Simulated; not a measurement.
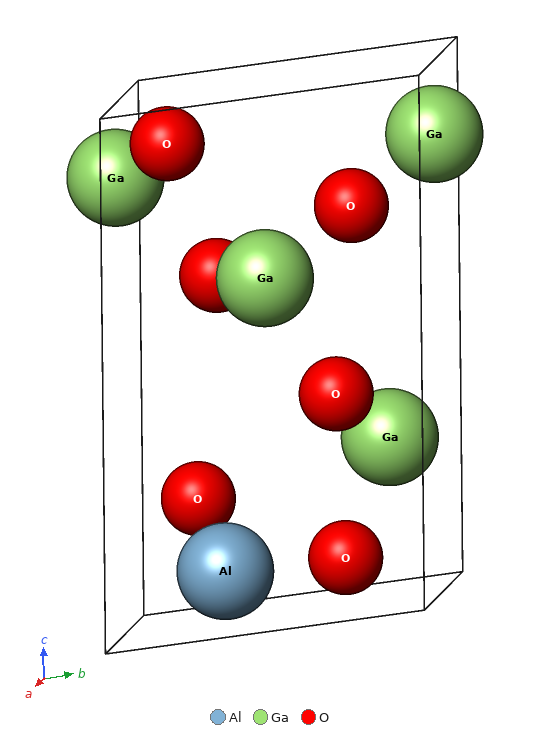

The image is a spheres-only drawing of a crystal, viewed slightly off an axis. The simulation cell is outlined; an atom on or near a face, edge or corner is repeated at each equivalent position.

Input used:
```yaml
crystal:
  lattice:
    - [3.0539694152, 0.0014369749, 0.0008283877]
    - [0.5814366977, 4.921123426, 0.0026393699]
    - [0.4425479311, 1.5065093418, 7.8727351001]
  atoms:
    - { symbol: Al, position: [0.6227234983, 0.3322610788, 0.1004363428] }
    - { symbol: Ga, position: [0.2858723093, 0.9601826542, 0.8421445987] }
    - { symbol: Ga, position: [0.2119247851, 0.8020026961, 0.2829990275] }
    - { symbol: Ga, position: [0.7520795106, 0.4813864949, 0.6453606942] }
    - { symbol: O, position: [0.7161023388, 0.6966687663, 0.408790937] }
    - { symbol: O, position: [0.3692943005, 0.678876945, 0.0792257496] }
    - { symbol: O, position: [0.2904606365, 0.2743488809, 0.6341708912] }
    - { symbol: O, position: [0.8178226582, 0.7627536813, 0.7627723405] }
    - { symbol: O, position: [0.7336465246, 0.1775569356, 0.9201647663] }
    - { symbol: O, position: [0.1314733982, 0.1906618571, 0.2122347024] }
basis:
  ecutwfc: 420
kpoints:
  mp_grid: { grid: [10, 6, 4] }
  band_path:
    path:
      - [[0.0, 0.0, 0.0], [-0.5, 0.0, 0.0]]
      - [[0.0, 0.0, -0.5], [0.0, 0.0, 0.0], [0.0, -0.5, 0.0]]
      - [[-0.5, -0.5, -0.5], [0.0, 0.0, 0.0], [0.0, -0.5, -0.5]]
      - [[-0.5, -0.5, 0.0], [0.0, 0.0, 0.0], [-0.5, 0.0, -0.5]]
    npoints: 14
hamiltonian:
  xc: pbe
scf:
  occupations: { method: gaussian, width: 0.02 }
  n_extra_bands: 25
output:
  forces: true
  stress: true
  eigenvalues: true
  populations: true
  dos: { projected: true, de: 0.02, nscf_kmesh: { grid: [15, 9, 6] } }
  bader: true
  write_density: true
  write_potential: true
  elf: true
  volumetric_format: npy
```
Run as:
```sh
dft run input.yaml --threads 1 --pin off --max-ram 2560MiB --backend cpu --events-out ev --progress --plain --runs-dir out
```

The calculation: DFT PBE, scalar-relativistic, plane waves, PAW, with plane waves up to 420 eV, 10×6×4 k-mesh, Gaussian smearing of 0.02 eV, no spin polarisation.

How are the electrons shared out in a Bader analysis?

Answer. Al +2.51 e; Ga +1.85 to +1.92 e; O -1.54 to -1.22 e.

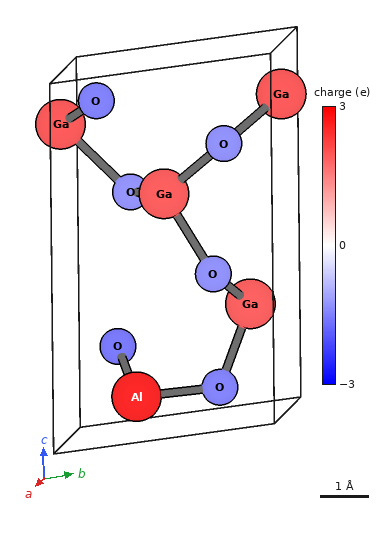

The atoms coloured by those charges.

Origin of the cell: a structure type filled with these elements by a generator (whether the compound takes this form wasn't checked). Earlier steps of the study may have refined or changed the cell and positions. It was the input of a calculation with the program.

Run time: the PBE single point behind this (10 atoms in its input) needed 4.7 min of wall time on one thread of Intel Xeon 6975P-C (Granite Rapids), with a peak memory of 1.7 GiB. The host was shared, so the time is rough. The program was a development build.
